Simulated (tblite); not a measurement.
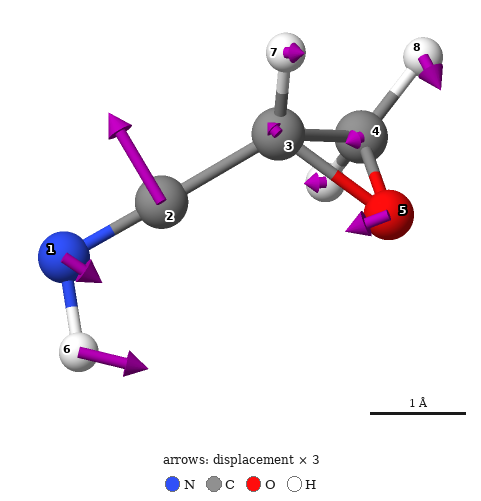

A relaxation of C$_{3}$H$_{4}$NO (multiplicity 2). The starting structure is drawn; purple arrows show the displacements, magnified 3 times. The two geometries are superimposed by the best rigid fit.

Style: ball-and-stick. Shown from a free direction.

Method: tblite, GFN2-xTB geometry optimisation, gas phase. 

### Describe the change and its energy.

A C atom moves most after the best rigid fit: 0.37 Å. By element the largest moves are C 0.37 Å, H 0.25 Å, O 0.17 Å, N 0.16 Å. Among the contacts that change: C–C 1.522 → 1.470 Å, C–O 1.444 → 1.395 Å, C–N 1.180 → 1.214 Å, C–O 1.446 → 1.420 Å. Bond angles that change, for instance: N–C–C 178.6° → 143.1°, C–N–H 110.4° → 128.8°, C–C–O 113.3° → 119.4°. Over 52 geometry steps the energy falls by 50.1 kJ/mol. The run took 0.13 s on 1 thread of Arm Neoverse V2, on a shared host.
